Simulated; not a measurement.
Single-point calculation, with input and output: C$_{6}$H$_{12}$

C$_{6}$H$_{12}$, SMILES C=CC(C)(C)C, computed with revPBE/6-31G*, RKS.

The geometry comes from this level: PBE0-D4/def2-TZVP.

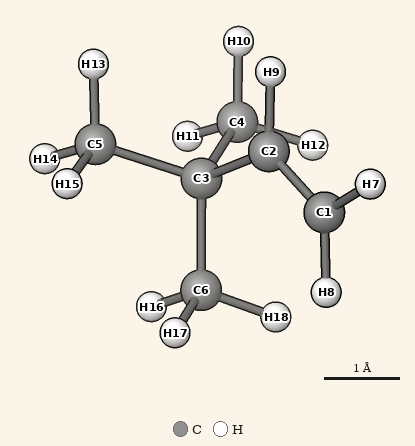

*The structure as given in the input (ball-and-stick view, seen at a tilt; atoms are numbered from 1 in the order of the input).*

Bond lengths as drawn: C–C 1.33 to 1.53 Å and C–H 1.08 to 1.09 Å.

### Results in brief

```csv
quantity,value
outcome,converged
total energy,−235.756537 hartree
basis functions,108
SCF solution under orbital rotations,stable
HOMO,−5.83 eV
LUMO,0.02 eV
hardware,"1 thread of AMD EPYC (Zen 5), 16 GiB of memory available, shared host"
wall time,5.1 s
peak memory,0.4 GiB
```

### Input
```yaml
basis:
  gaussian:
    orbitals: 6-31G_st_-spherical.json
crystal:
  periodic: [false, false, false]
  atoms:
    - {symbol: C, position_ang: [1.145910, -1.346510, 1.456160]}
    - {symbol: C, position_ang: [1.095070, -0.302190, 0.641860]}
    - {symbol: C, position_ang: [-0.082800, 0.174140, -0.163670]}
    - {symbol: C, position_ang: [0.315060, 0.164020, -1.642580]}
    - {symbol: C, position_ang: [-0.398360, 1.612510, 0.257140]}
    - {symbol: C, position_ang: [-1.315200, -0.696500, 0.037360]}
    - {symbol: H, position_ang: [2.056890, -1.595640, 1.987900]}
    - {symbol: H, position_ang: [0.290970, -1.991360, 1.625850]}
    - {symbol: H, position_ang: [1.992950, 0.303540, 0.518000]}
    - {symbol: H, position_ang: [1.201620, 0.780100, -1.815670]}
    - {symbol: H, position_ang: [-0.495910, 0.560710, -2.259940]}
    - {symbol: H, position_ang: [0.538340, -0.850810, -1.980120]}
    - {symbol: H, position_ang: [0.472260, 2.260780, 0.125820]}
    - {symbol: H, position_ang: [-1.214080, 2.018210, -0.347990]}
    - {symbol: H, position_ang: [-0.695920, 1.655930, 1.307490]}
    - {symbol: H, position_ang: [-2.145180, -0.316650, -0.563740]}
    - {symbol: H, position_ang: [-1.634010, -0.700950, 1.082640]}
    - {symbol: H, position_ang: [-1.127640, -1.729330, -0.266510]}
hamiltonian:
  xc: {name: revPBE}
accuracy: high
output: {orbitals: {seedname: orbitals}}
```

Launched with:
```bash
dft run input.yaml --threads 1 --pin off --max-ram 3480MiB --events-out events.jsonl --progress --plain --runs-dir runs
```

### Log
```
Functional definition: revPBE
  name "revPBE"
  parameter kappa = 1.245
  parameter beta = 0.06672455060314922
  exchange = pbe_x(kappa = kappa, mu = beta*pi^2/3)
  correlation = pbe_c(beta = beta)
2835 factors; integrals over basis functions are off by at most 3.0e-9 eV
mean field evaluation 1: about -6401.7973 eV, gradient 7.2e1 eV
mean field evaluation 2: about -6387.7900 eV, gradient 1.0e2 eV
mean field evaluation 4: about -6415.0944 eV, gradient 8.6e0 eV
mean field evaluation 8: about -6415.2616 eV, gradient 4.9e-1 eV
mean field evaluation 16: about -6415.2622 eV, gradient 1.2e-5 eV
mean field -6415.26219124 eV, -235.7565371070 hartree, gradient 5.5e-9 eV, S^2 0.000000; 0 other end points of the search recorded, 0 dependent functions left out
reference -6415.26219473 eV, -235.7565372353 hartree; 24, 24 occupied and 84, 84 virtual orbitals, 2835 factors
Total energy: -6415.26219473 eV, -235.7565372353 hartree
```

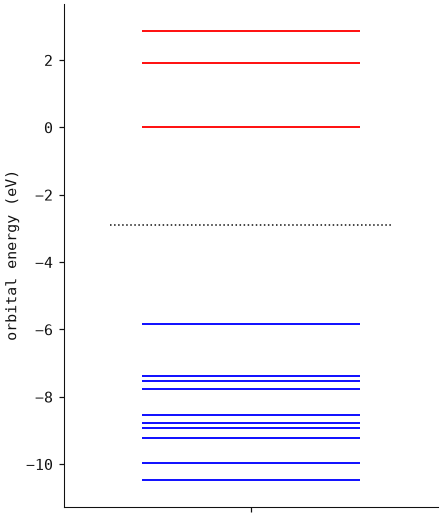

*Orbital energies near the frontier; the dotted line parts filled from empty levels, and levels within 0.02 eV of each other stand side by side.*

Highest filled −5.83 eV, lowest empty 0.02 eV, 5.85 eV apart.
